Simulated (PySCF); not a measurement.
# Run report: C2F2S, excited-state calculation

- system: C2F2S
- method: ADC(2)/aug-cc-pVDZ, RHF (PySCF 2.14.0)

The geometry comes from this level: GFN2-xTB.

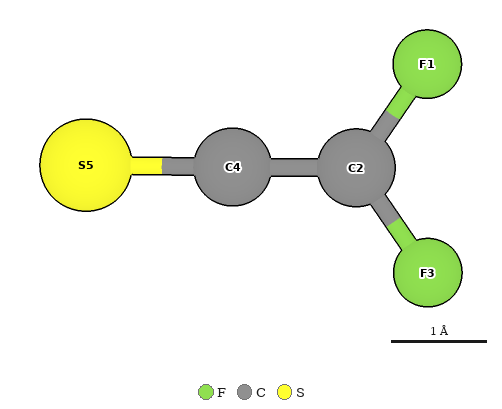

The input geometry (ball-and-stick view, seen on its broad side; atoms are numbered from 1 in the order of the input). Bond lengths as drawn: C–C 1.31 Å, C–F 1.34 Å and C–S 1.55 Å.

**Key numbers**

| quantity | value |
| --- | --- |
| outcome | converged |
| SCF energy | −672.079593 hartree |
| correlation energy | −0.796582 hartree |
| basis functions | 119 |
| HOMO of the SCF reference | −9.42 eV |
| LUMO of the SCF reference | 0.19 eV |
| lowest excitation | 1.51 eV |
| hardware | 1 thread of Arm Neoverse V1, 24 GiB of memory available, shared host |
| wall time | 5.7 min |
| peak memory | 0.74 GiB |

**Input (run.py)**
```python
from pyscf import gto, adc

mol = gto.M(
    atom='''
F        1.472550      -0.771810       0.321250
C        0.206980      -0.344810       0.347690
F       -0.458530      -0.877240       1.376380
C       -0.304180       0.505830      -0.503760
S       -0.916810       1.488030      -1.541560
''',
    charge=0,
    verbose=4,
    max_memory=40,
    spin=0,
    basis='aug-cc-pvdz',
)

calc0 = mol.RHF()
calc0.max_cycle = 60
calc0.direct_scf_tol = 1e-10
calc0.conv_tol = 1e-08
calc0.kernel()

myadc = adc.ADC(calc0, frozen=9)
myadc.method = 'adc(2)'

myadc.method_type = 'ee'
e, vec, osc, x = myadc.kernel(nroots=3)

roots = e * 27.211386
print('root  energy (eV)  strength')
for i, (w, f) in enumerate(zip(roots, osc), 1):
    print('%3d %10.4f %10.5f' % (i, w, f))
```

Command:
```bash
OMP_NUM_THREADS=1 python run.py
```

**Output**
```
PySCF version 2.14.0

[INPUT] num. atoms = 5
[INPUT] num. electrons = 46
[INPUT] charge = 0
[INPUT] spin (= nelec alpha-beta = 2S) = 0
[INPUT] symmetry False subgroup None
[INPUT] Mole.unit = angstrom
[INPUT] Symbol           X                Y                Z      unit          X                Y                Z       unit  Magmom
[INPUT]  1 F      1.472550000000  -0.771810000000   0.321250000000 AA    2.782716204728  -1.458509520201   0.607074517517 Bohr   0.0
[INPUT]  2 C      0.206980000000  -0.344810000000   0.347690000000 AA    0.391135513262  -0.651596465011   0.657038876250 Bohr   0.0
[INPUT]  3 F     -0.458530000000  -0.877240000000   1.376380000000 AA   -0.866496119897  -1.657743345513   2.600981243329 Bohr   0.0
[INPUT]  4 C     -0.304180000000   0.505830000000  -0.503760000000 AA   -0.574816892570   0.955880165589  -0.951968432511 Bohr   0.0
[INPUT]  5 S     -0.916810000000   1.488030000000  -1.541560000000 AA   -1.732519808262   2.811969165137  -2.913126204585 Bohr   0.0

nuclear repulsion = 191.964644410779
number of shells = 40
number of NR pGTOs = 190
number of NR cGTOs = 119
basis = aug-cc-pvdz
ecp = {}

******** <class 'pyscf.scf.hf.RHF'> ********
method = RHF
initial guess = minao
damping factor = 0
level_shift factor = 0
DIIS = <class 'pyscf.scf.diis.CDIIS'>
diis_start_cycle = 1
diis_space = 8
diis_damp = 0
SCF conv_tol = 1e-08
SCF conv_tol_grad = None
SCF max_cycles = 60
direct_scf = True
direct_scf_tol = 1e-10
Set gradient conv threshold to 0.0001
Initial guess from minao.
init E= -673.055971384214
  HOMO = -0.157660645741603  LUMO = -0.07963947789258  gap/eV = 2.12306
cycle= 1 E= -671.929612429747  delta_E= 1.13  |g|= 0.775  |ddm|=  3.2
  HOMO = -0.379131759980755  LUMO = -0.0636260910675555  gap/eV = 8.58535
cycle= 2 E= -672.004406426676  delta_E= -0.0748  |g|= 0.568  |ddm|= 1.31
  HOMO = -0.349341588571739  LUMO = -0.00494971630370511  gap/eV = 9.37138
cycle= 3 E= -672.07727168028  delta_E= -0.0729  |g|= 0.0748  |ddm|= 0.672
  HOMO = -0.341964055041057  LUMO = 0.00669852980887242  gap/eV = 9.48759
cycle= 4 E= -672.079255536861  delta_E= -0.00198  |g|= 0.0256  |ddm|= 0.127
  HOMO = -0.344621964778767  LUMO = 0.00863097387424272  gap/eV = 9.61250
cycle= 5 E= -672.079540095201  delta_E= -0.000285  |g|= 0.00803  |ddm|= 0.0573
  HOMO = -0.346097818226533  LUMO = 0.00696997131500154  gap/eV = 9.60746
cycle= 6 E= -672.079578242182  delta_E= -3.81e-05  |g|= 0.0034  |ddm|= 0.0149
  HOMO = -0.346174077000768  LUMO = 0.00712922908872926  gap/eV = 9.61387
cycle= 7 E= -672.079591415684  delta_E= -1.32e-05  |g|= 0.00117  |ddm|= 0.00961
  HOMO = -0.346227048861846  LUMO = 0.00717231802782514  gap/eV = 9.61649
cycle= 8 E= -672.079593123082  delta_E= -1.71e-06  |g|= 0.000391  |ddm|= 0.00419
  HOMO = -0.346235011171174  LUMO = 0.00714293696098434  gap/eV = 9.61590
cycle= 9 E= -672.079593285692  delta_E= -1.63e-07  |g|= 9.02e-05  |ddm|= 0.00226
  HOMO = -0.346233428179745  LUMO = 0.00715364374149363  gap/eV = 9.61615
cycle= 10 E= -672.079593291302  delta_E= -5.61e-09  |g|= 3.41e-05  |ddm|= 0.000383
  HOMO = -0.34623603851985  LUMO = 0.00715101370297955  gap/eV = 9.61615
```

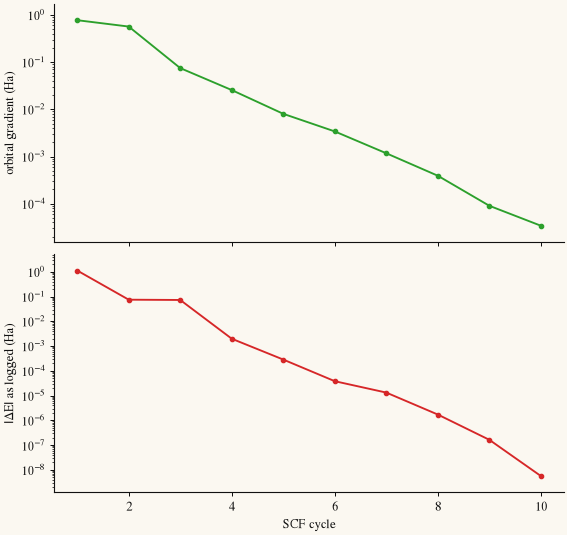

Convergence of the self-consistent field: orbital gradient and size of the energy change against the SCF cycle. The residual falls at every step.

```
Extra cycle  E= -672.079593291362  delta_E= -6e-11  |g|= 1.8e-05  |ddm|= 6.93e-05
converged SCF energy = -672.079593291362

******** <class 'pyscf.adc.radc.RADC'> ********
******** ADC Orbital Information ********
Number of Frozen Occupied Orbitals: 9
Number of Frozen Virtual Orbitals: 0
Number of Active Occupied Orbitals: 14
Number of Active Virtual Orbitals: 96
*****************************************
Reference correlation energy (doubles): -0.79658202
MP2 correlation energy of reference state (a.u.) = -0.79658202

******** <class 'pyscf.adc.radc_ee.RADCEE'> ********
max_space = 12
max_cycle = 50
conv_tol = 1e-08

*************************************************************
        ADC calculation summary (singlet states only)
*************************************************************
adc(2) root 0  |  Energy (Eh) =   0.0554889376  |  Energy (eV) =   1.50993090  |  Osc. strength = 0.00000000  |  conv = True
adc(2) root 1  |  Energy (Eh) =   0.1968433690  |  Energy (eV) =   5.35638090  |  Osc. strength = 0.00000019  |  conv = True
adc(2) root 2  |  Energy (Eh) =   0.2082239383  |  Energy (eV) =   5.66606196  |  Osc. strength = 0.00905153  |  conv = True
root  energy (eV)  strength
  1     1.5099    0.00000
  2     5.3564    0.00000
  3     5.6661    0.00905
```

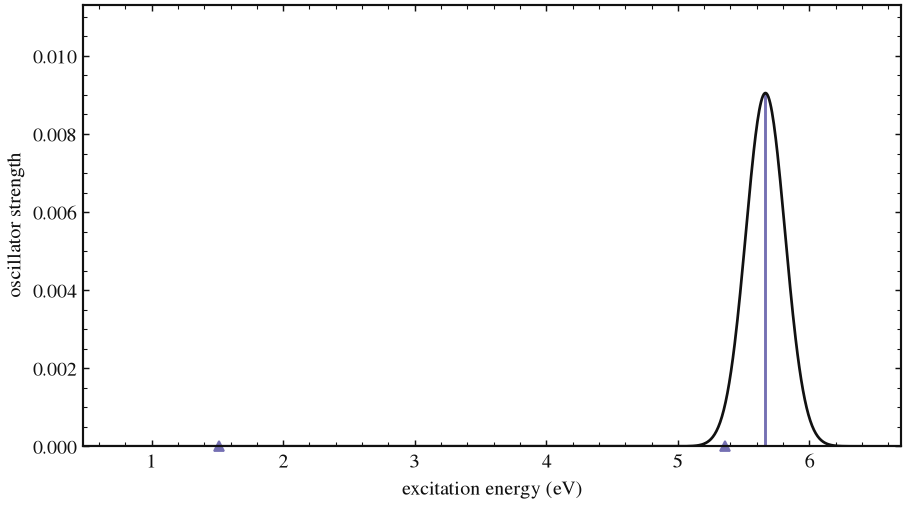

Computed excitations as sticks (degenerate states added up, dark ones marked on the axis), with a Gaussian envelope of 0.35 eV full width at half maximum, scaled to the tallest. Of the 3 states the lowest lies at 1.51 eV (f = 0.000); the strongest line is at 5.67 eV, or 219 nm (f = 0.009).

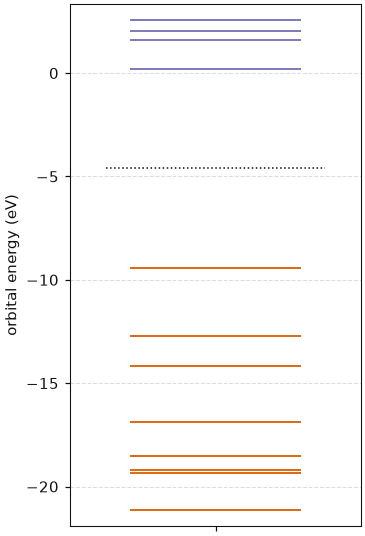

Orbital energies near the frontier (SCF reference); the dotted line parts filled from empty levels, and levels within 0.02 eV of each other stand side by side. Highest filled −9.42 eV, lowest empty 0.19 eV, 9.61 eV apart.
